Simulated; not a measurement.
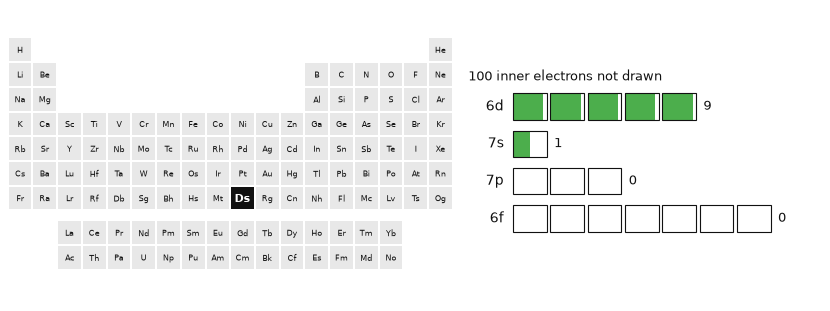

*Left, the place of darmstadtium in the periodic table; right, the outer shells as the input fills them: a box for each of the 2l + 1 orbitals, shaded by the share of the shell that is filled, with the electron count at the right.*

# Atomic calculation for Ds

System: the neutral darmstadtium atom in the configuration [Rn] 5f14 6d9 7s1.
Method: scalar-relativistic Kohn-Sham, PBE, spin-unpolarised, spherical densities, finite nucleus (the in-house radial solver).

### The input
```
Z 110
configuration [Rn] 5f14 6d9 7s1 7p0 6f0
relativity scalar-relativistic
functional pbe,pbe
spin unpolarised
nucleus finite rms 6.0522 fm
c 137.035999084
```

Energies in input and log are in hartree, lengths in bohr (the nuclear radius in fm).

Hardware: 1 CPU thread, shared host.

### Log
```
1s      1   2.0000       -6722.12574793
2s      1   2.0000       -1355.97865038
2p      1   6.0000       -1032.21798618
3s      1   2.0000        -361.32629380
3p      1   6.0000        -274.70220441
3d      1  10.0000        -219.97518249
4s      1   2.0000        -101.87939731
4p      1   6.0000         -73.82652864
4d      1  10.0000         -52.99047209
4f      1  14.0000         -33.34770914
5s      1   2.0000         -25.70898667
5p      1   6.0000         -16.43513255
5d      1  10.0000          -8.92725117
5f      1  14.0000          -2.04711333
6s      1   2.0000          -4.33781983
6p      1   6.0000          -1.93612736
6d      1   9.0000          -0.20975033
7s      1   1.0000          -0.29269527
7p      1   0.0000          -0.03155258
6f      1   0.0000           0.00026805
Etot -44674.29596332939
Ekin 58205.13781128175
Encl -118244.1375247675
Eh 16023.947717985575
Exc -659.2439678292044
err 8.990633535115096e-10
it 15
```

### Orbitals

| orbital | occupation | energy (eV) | ⟨r⟩ (bohr) | outer maximum (bohr) |
| --- | --- | --- | --- | --- |
| 1s | 2 | −182918.4 | 0.01016 | 0.00554 |
| 2s | 2 | −36898.1 | 0.04262 | 0.0355 |
| 2p | 6 | −28088.1 | 0.04255 | 0.0326 |
| 3s | 2 | −9832.2 | 0.1111 | 0.103 |
| 3p | 6 | −7475.0 | 0.1202 | 0.111 |
| 3d | 10 | −5985.8 | 0.1107 | 0.0915 |
| 4s | 2 | −2772.3 | 0.2371 | 0.227 |
| 4p | 6 | −2008.9 | 0.2647 | 0.253 |
| 4d | 10 | −1441.9 | 0.2733 | 0.256 |
| 4f | 14 | −907.437 | 0.2601 | 0.216 |
| 5s | 2 | −699.577 | 0.4699 | 0.455 |
| 5p | 6 | −447.223 | 0.5419 | 0.519 |
| 5d | 10 | −242.923 | 0.6136 | 0.571 |
| 6s | 2 | −118.038 | 0.9748 | 0.911 |
| 5f | 14 | −55.705 | 0.7518 | 0.639 |
| 6p | 6 | −52.685 | 1.230 | 1.11 |
| 7s | 1 | −7.965 | 2.654 | 2.22 |
| 6d | 9 | −5.708 | 1.942 | 1.49 |

### Slater integrals of the outer shells (hartree)

| integral | value |
| --- | --- |
| F0(6d,6d) | 0.4692 |
| F2(6d,6d) | 0.2420 |
| F4(6d,6d) | 0.1594 |
| F0(6d,7s) | 0.3837 |
| G2(6d,7s) | 0.1402 |
| F0(6d,6p) | 0.5571 |
| F2(6d,6p) | 0.2609 |
| G1(6d,6p) | 0.2854 |

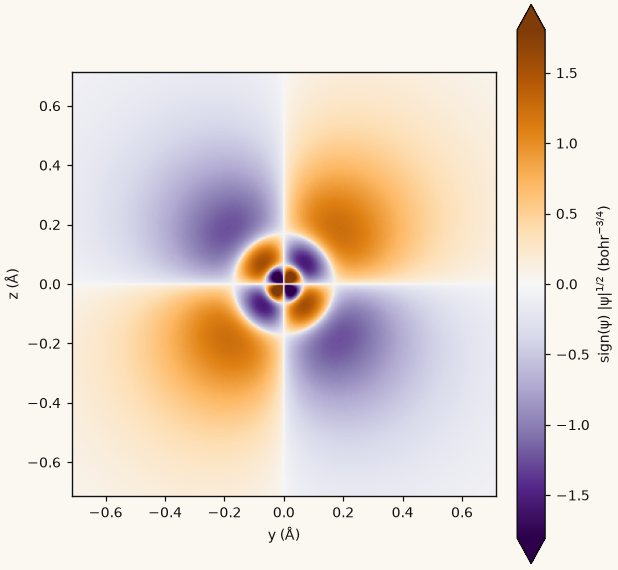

*The 5d(yz) orbital. In the yz plane through the nucleus, the colour gives the signed square root of ψ. (1 bohr = 0.529 Å.) The radial function comes from the spherical calculation and is multiplied by a real spherical harmonic; the overall sign is chosen so that the largest lobe of P(r) is positive; at the scalar-relativistic level it is the large component.*

It has the nodal planes xy and xz and 2 radial nodes, at r = 0.123 and 0.322 bohr. The outermost maximum of P² lies at 0.571 bohr, ⟨r⟩ = 0.614 bohr, 90 % of the charge lies within 0.884 bohr, and the eigenvalue is −242.9 eV, with 10 electrons in the shell.

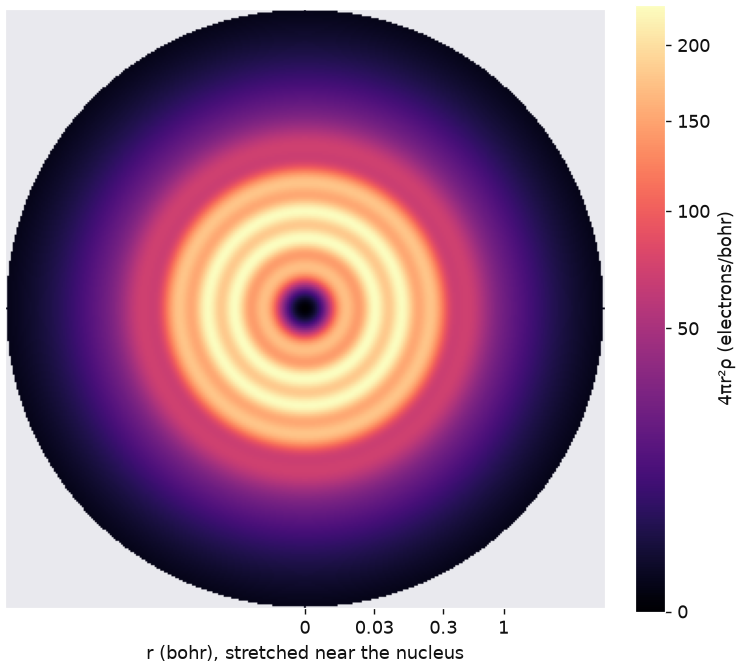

*The radial density 4πr²ρ as a disc about the nucleus, with the radius drawn as r to the power 0.3.*

There are 5 maxima, at r = 0.00556, 0.0321, 0.0929, 0.219 and 0.507 bohr, parted by minima at 0.0127, 0.0570, 0.159 and 0.421 bohr, inside which lie 1.8, 10.6, 30.3 and 62.9 electrons. The outermost maximum rises little above the minimum before it. The configuration has 7 principal shells, so not every shell has a maximum of its own.

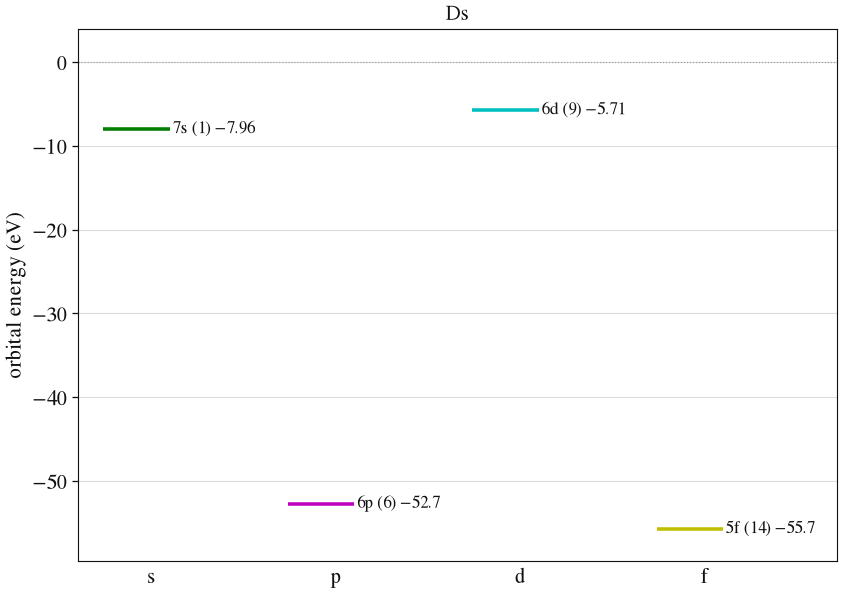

*The outer levels are drawn (occupations in brackets).*

The highest occupied level is 6d at −5.71 eV. From the top down the occupied levels run 6d (−5.71 eV), 7s (−7.96 eV), 6p (−52.7 eV), 5f (−55.7 eV).

### Results in brief

- outcome: converged
- total energy: −44674.2960 hartree
- kinetic energy: 58205.1378 hartree
- electron–nucleus energy: −118244.1375 hartree
- Hartree energy: 16023.9477 hartree
- exchange–correlation energy: −659.243968 hartree
- radius at density 0.001 e/bohr³: 4.44 bohr
- SCF iterations: 15

The run behind this took 0.27 s (wall time) on one thread (processor not recorded).
